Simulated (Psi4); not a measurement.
**GeH2F− (SMILES [F][GeH2-]): levels of theory compared**

We compute a comparison of 4 runs (HF/3-21G, HF/pcseg-2, B3LYP/6-31G*) of GeH2F−. 

Program for the calculation: Psi4 1.11.

**1. The molecule**

GeH2F−: 4 atoms, total charge -1, spin state singlet. As SMILES, `[F][GeH2-]`. Geometry: a GFN2-xTB relaxation, a rough one for these elements and not checked as a minimum.

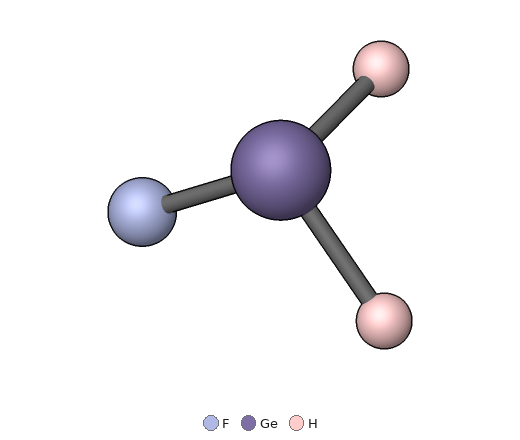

Viewed from a chosen angle; fluorine light blue, germanium purple, hydrogen pink.

**2. The energy at HF/3-21G (run 1)**

job.dat

```
memory 1600 mb

molecule molecule1 {
  -1 1
  F      0.083660    -0.585730     1.616660
  Ge     0.551710    -0.433670    -0.262640
  H     -1.254550    -0.490040    -0.992470
  H      0.619180     1.509430    -0.361540
  units angstrom
  symmetry c1
  no_reorient
  no_com
}

set {
  basis 3-21G
  reference rhf
  puream true
  e_convergence 1e-09
  d_convergence 1e-08
  scf_type pk
}

result, w = energy('hf', return_wfn=True)
print_variables()
```

Command:

```
$ psi4 -i job.dat -o job.out -n 1
```

job.out:

```text
[...]
  Running in c1 symmetry.
[...]
  Nuclear repulsion =   99.273752697918269
[...]
  Multiplicity = 1
[...]
  Nalpha       = 22
  Nbeta        = 22
[...]
    Number of basis functions: 35
[...]
   @RHF iter   1: -2164.73244275732895   -4.62155e+00   2.44580e-02 ADIIS/DIIS
[...]
   @RHF iter  11: -2165.37008255520368   -2.27374e-12   3.05153e-09 DIIS
[...]
    Orbital Energies [Eh]
    ---------------------
    Doubly Occupied:
       1A   -402.469949     2A    -51.693026     3A    -45.704177
       4A    -45.704083     5A    -45.703659     6A    -25.815017
       7A     -6.920191     8A     -4.872943     9A     -4.872605
      10A     -4.869771    11A     -1.325880    12A     -1.321726
      13A     -1.319404    14A     -1.317931    15A     -1.316775
      16A     -1.211501    17A     -0.423081    18A     -0.318297
      19A     -0.315375    20A     -0.272271    21A     -0.167314
      22A     -0.095693
[...]
  @RHF Final Energy: -2165.37008255520368
   => Energetics <=
    Nuclear Repulsion Energy =             99.2737526979182690
    One-Electron Energy =               -3233.2263284465921060
    Two-Electron Energy =                 968.5824931934707820
    Total Energy =                      -2165.3700825552032256
[...]
 Multipole Moments:
 ------------------------------------------------------------------------------------
     Multipole            Electronic (a.u.)      Nuclear  (a.u.)        Total (a.u.)
 ------------------------------------------------------------------------------------
 L = 1.  Multiply by 2.5417464519 to convert [e a0] to [Debye]
 Dipole X            :        -33.6891217           33.5847607           -0.1043610
 Dipole Y            :         34.4899113          -34.2600166            0.2298948
 Dipole Z            :         -9.4665536            9.0545282           -0.4120254
 Magnitude           :                                                    0.4832264
[...]
```

Wall time 1.4 s (1 thread of Intel Xeon 6975P-C (Granite Rapids), shared host); peak memory 0.2 GiB.

**3. Energy and one-electron properties at HF/pcseg-2 (density fitting) (run 2)**

calc.py

```python
import psi4

psi4.set_memory('1600 MB')
psi4.set_num_threads(1)
psi4.core.set_output_file('run.log', False)

molecule = psi4.geometry("""
-1 1
F
Ge 1 1.942669
H 2 1.94895 1 97.85708
H 2 1.946785 1 97.79448 3 93.53435
symmetry c1
""")

psi4.set_options({
    'basis': 'pcseg-2',
    'scf_type': 'mem_df',
})

energy_value, wavefunction = psi4.energy("hf", return_wfn=True)
psi4.oeprop(wavefunction, "WIBERG_LOWDIN_INDICES", "MAYER_INDICES", "LOWDIN_CHARGES", "DIPOLE")
print('E =', round(energy_value, 9))
```

Command:

```
$ python calc.py
```

run.log:

```text
[...]
  Running in c1 symmetry.
[...]
  Nuclear repulsion =   99.273735918047166
[...]
  Multiplicity = 1
[...]
  Nalpha       = 22
  Nbeta        = 22
[...]
    Number of basis functions: 101
[...]
   @DF-RHF iter   1: -2174.80827183960992   -3.85210e+00   1.90370e-02 DIIS/ADIIS
[...]
   @DF-RHF iter   9: -2176.01207506712763   -4.11146e-08   3.87526e-07 DIIS
[...]
    Orbital Energies [Eh]
    ---------------------
    Doubly Occupied:
       1A   -404.920044     2A    -51.857949     3A    -45.945602
       4A    -45.945342     5A    -45.944814     6A    -26.004714
       7A     -6.973646     8A     -4.949214     9A     -4.948227
      10A     -4.945903    11A     -1.431504    12A     -1.427138
      13A     -1.424378    14A     -1.422579    15A     -1.421360
      16A     -1.274560    17A     -0.465422    18A     -0.378614
      19A     -0.377007    20A     -0.321458    21A     -0.185481
      22A     -0.116376
[...]
  @DF-RHF Final Energy: -2176.01207506712763
   => Energetics <=
    Nuclear Repulsion Energy =             99.2737359180471657
    One-Electron Energy =               -3245.2091412322210999
    Two-Electron Energy =                 969.9233302470463514
    Total Energy =                      -2176.0120750671276255
[...]
 Multipole Moments:
 ------------------------------------------------------------------------------------
     Multipole            Electronic (a.u.)      Nuclear  (a.u.)        Total (a.u.)
 ------------------------------------------------------------------------------------
 L = 1.  Multiply by 2.5417464519 to convert [e a0] to [Debye]
 Dipole X            :         -2.7331573            1.9772916           -0.7558656
 Dipole Y            :          2.5762726           -1.8608386            0.7154339
 Dipole Z            :          1.3785592           -0.9047384            0.4738207
 Magnitude           :                                                    1.1435404
[...]
```

On the terminal:

```text
E = -2176.012075067
```

It took 1.8 s on 1 thread of Intel Xeon 6975P-C (Granite Rapids), shared host; peak memory 0.29 GiB.

Atomic charges (e):

```csv
atom,Löwdin
F1,-0.495
Ge2,+0.027
H3,-0.266
H4,-0.266
```

**4. Energy and gradient at B3LYP/6-31G(d) (spherical functions) (run 3)**

fgeh2.py

```python
import psi4

psi4.set_memory(1600000000)
psi4.set_num_threads(1)
psi4.set_output_file('run.log', False)

mol = psi4.geometry("""
-1 1
F      0.083660    -0.585730     1.616660
Ge     0.551710    -0.433670    -0.262640
H     -1.254550    -0.490040    -0.992470
H      0.619180     1.509430    -0.361540
symmetry c1
""")

psi4.set_options({
    'basis': '6-31G*',
    'puream': True,
    'e_convergence': 1e-09,
    'd_convergence': 1e-08,
    'scf_type': 'pk',
    'dft_radial_points': 99,
    'dft_spherical_points': 590,
})

e_tot, wfn = psi4.gradient("b3lyp", molecule=mol, return_wfn=True)
psi4.oeprop(wfn, "WIBERG_LOWDIN_INDICES", "MULLIKEN_CHARGES", "MAYER_INDICES", title="B3LYP")
print('gradient / Eh bohr^-1')
print(e_tot.np.round(6))
print(f'energy = {wfn.energy():.10f} Eh')
```

Command:

```
$ python fgeh2.py
```

run.log:

```text
[...]
  Running in c1 symmetry.
[...]
  Nuclear repulsion =   99.273752697918269
[...]
  Multiplicity = 1
[...]
  Nalpha       = 22
  Nbeta        = 22
[...]
    Number of basis functions: 50
[...]
   @RKS iter   1: -2176.17091757284470   -2.39042e+00   5.44219e-02 DIIS/ADIIS
[...]
   @RKS iter  12: -2177.81567229359507    0.00000e+00   8.01102e-09 DIIS
[...]
  @RKS Final Energy: -2177.81567229359507
   => Energetics <=
    Nuclear Repulsion Energy =             99.2737526979182690
    One-Electron Energy =               -3243.0431348613046794
    Two-Electron Energy =                1038.7153959968397885
    DFT Exchange-Correlation Energy =     -72.7616861270487192
    Empirical Dispersion Energy =           0.0000000000000000
    VV10 Nonlocal Energy =                  0.0000000000000000
    Total Energy =                      -2177.8156722935950711
[...]
 Multipole Moments:
 ------------------------------------------------------------------------------------
     Multipole            Electronic (a.u.)      Nuclear  (a.u.)        Total (a.u.)
 ------------------------------------------------------------------------------------
 L = 1.  Multiply by 2.5417464519 to convert [e a0] to [Debye]
 Dipole X            :          2.7799290           -2.1351475            0.6447815
 Dipole Y            :         -2.3726923            1.8243887           -0.5483036
 Dipole Z            :         -0.7164751            0.5510921           -0.1653831
 Magnitude           :                                                    0.8623987
[...]
  -Total Gradient:
     Atom            X                  Y                   Z
    ------   -----------------  -----------------  -----------------
       1       -0.007126773077    -0.002625171304     0.029697059271
       2        0.032969687485    -0.025544233863    -0.016834808743
       3       -0.028470459811    -0.002489285154    -0.011684885419
       4        0.002627500201     0.030659646528    -0.001180173753
[...]
  Mulliken Charges: (a.u.)
   Center  Symbol    Alpha    Beta     Spin     Total
       1     F     4.75272  4.75272  0.00000 -0.50544
       2    GE    16.01038 16.01038  0.00000 -0.02075
       3     H     0.61860  0.61860  0.00000 -0.23720
       4     H     0.61830  0.61830  0.00000 -0.23661
   Total alpha = 22.00000, Total beta = 22.00000, Total charge = -1.00000
  Mayer Bond Indices:
[...]
```

The script printed:

```text
gradient / Eh bohr^-1
[[-0.007127 -0.002625  0.029697]
 [ 0.03297  -0.025544 -0.016835]
 [-0.02847  -0.002489 -0.011685]
 [ 0.002628  0.03066  -0.00118 ]]
energy = -2177.8156722936 Eh
```

Wall time 5.7 s (1 thread of Intel Xeon 6975P-C (Granite Rapids), shared host); peak memory 0.49 GiB.

**5. A single-point energy at B3LYP/6-31G(d) (Cartesian functions) (run 4)**

fgeh2.json

```json
{
  "schema_name": "qcschema_input",
  "schema_version": 1,
  "molecule": {
    "schema_name": "qcschema_molecule",
    "schema_version": 2,
    "symbols": ["F", "Ge", "H", "H"],
    "geometry": [0.15809449, -1.10686928, 3.05504464, 1.0425808, -0.81951753, -0.49631767, -2.37075591, -0.92604139, -1.87549649, 1.17008062, 2.8524093, -0.68321158],
    "molecular_charge": -1,
    "molecular_multiplicity": 1,
    "fix_symmetry": "c1"
  },
  "driver": "energy",
  "model": {
    "method": "b3lyp",
    "basis": "6-31G*"
  },
  "keywords": {
    "puream": false,
    "e_convergence": 1e-09,
    "d_convergence": 1e-08,
    "scf_type": "pk",
    "dft_radial_points": 99,
    "dft_spherical_points": 590
  }
}
```

Command:

```
$ psi4 --qcschema fgeh2.json -n 1 --memory 1600MB
```

stdout:

```text
[...]
  Running in c1 symmetry.
[...]
  Nuclear repulsion =   99.273752684734049
[...]
  Multiplicity = 1
[...]
  Nalpha       = 22
  Nbeta        = 22
[...]
    Number of basis functions: 54
[...]
   @RKS iter   1: -2176.01919646585839   -2.20861e+00   5.49490e-02 DIIS/ADIIS
[...]
   @RKS iter  12: -2177.82239248044289   -3.63798e-12   8.82749e-09 DIIS
[...]
    Orbital Energies [Eh]
    ---------------------
    Doubly Occupied:
       1A   -398.538630     2A    -49.592451     3A    -44.117548
       4A    -44.117272     5A    -44.116524     6A    -24.398801
       7A     -6.013911     8A     -4.185351     9A     -4.183952
      10A     -4.181212    11A     -0.989820    12A     -0.986535
      13A     -0.984681    14A     -0.983176    15A     -0.982438
      16A     -0.852118    17A     -0.269453    18A     -0.139920
      19A     -0.130263    20A     -0.124400    21A     -0.054401
      22A     -0.008279
[...]
  @RKS Final Energy: -2177.82239248044289
   => Energetics <=
    Nuclear Repulsion Energy =             99.2737526847340490
    One-Electron Energy =               -3243.0509067499833691
    Two-Electron Energy =                1038.6981139208337481
    DFT Exchange-Correlation Energy =     -72.7433523360274563
    Empirical Dispersion Energy =           0.0000000000000000
    VV10 Nonlocal Energy =                  0.0000000000000000
    Total Energy =                      -2177.8223924804428862
[...]
 Multipole Moments:
 ------------------------------------------------------------------------------------
     Multipole            Electronic (a.u.)      Nuclear  (a.u.)        Total (a.u.)
 ------------------------------------------------------------------------------------
 L = 1.  Multiply by 2.5417464519 to convert [e a0] to [Debye]
 Dipole X            :          2.7816544           -2.1351475            0.6465069
 Dipole Y            :         -2.3750453            1.8243887           -0.5506566
 Dipole Z            :         -0.7140684            0.5510921           -0.1629764
 Magnitude           :                                                    0.8647284
[...]
```

The result, in JSON:

```text
{
 "driver": "energy",
 "model": {
  "method": "b3lyp",
  "basis": "6-31G*"
 },
 "success": true,
 "return_result": -2177.822392480443,
 "properties": {
  "calcinfo_nbasis": 54,
  "calcinfo_nmo": 54,
  "calcinfo_nalpha": 22,
  "calcinfo_nbeta": 22,
  "calcinfo_natom": 4,
  "nuclear_repulsion_energy": 99.27375268473405,
  "return_energy": -2177.822392480443,
  "scf_one_electron_energy": -3243.0509067499834,
  "scf_two_electron_energy": 1038.6981139208337,
  "scf_xc_energy": -72.74335233602746,
  "scf_dipole_moment": [0.6465069459313506, -0.5506566326338338, -0.16297635311059944],
  "scf_total_energy": -2177.822392480443,
  "scf_iterations": 12
 }
}
```

Run time: 4.8 s. Hardware: 1 thread of Intel Xeon 6975P-C (Granite Rapids), shared host; peak memory 0.51 GiB.

**6. Overview of the runs**

```csv
run,level,task,integrals,integral approximation,partner,energy (Eh),HOMO energy (eV),LUMO energy (eV),HOMO–LUMO gap (eV),wall time
1,HF/3-21G,energy,pk,none,base,-2165.370083,-2.60,9.02,11.62,1.4 s
2,HF/pcseg-2 (density fitting),properties,mem_df,program's default,gas phase,-2176.012075,-3.17,7.12,10.28,1.8 s
3,B3LYP/6-31G* (spherical functions),gradient,pk,none,base,-2177.815672,-0.21,5.10,5.32,5.7 s
4,B3LYP/6-31G* (Cartesian functions),energy,pk,none,base,-2177.822392,-0.23,5.06,5.28,4.8 s
```

**7. What came out**

```
                                                    quantity           value
                                         run 4: total energy  -2177.82239 Eh
                                          run 4: HOMO energy        -0.23 eV
                                          run 4: LUMO energy         5.06 eV
run 4: HOMO–LUMO gap (to an unbound level, set by the basis)         5.28 eV
```

In words: The HOMO–LUMO gap runs from 5.28 eV (B3LYP/6-31G*) to 11.62 eV (HF/3-21G). The two ends differ in method and basis. The empty levels of an anion lie above zero and hang on the basis. All runs together took 14 s, the longest 5.7 s.
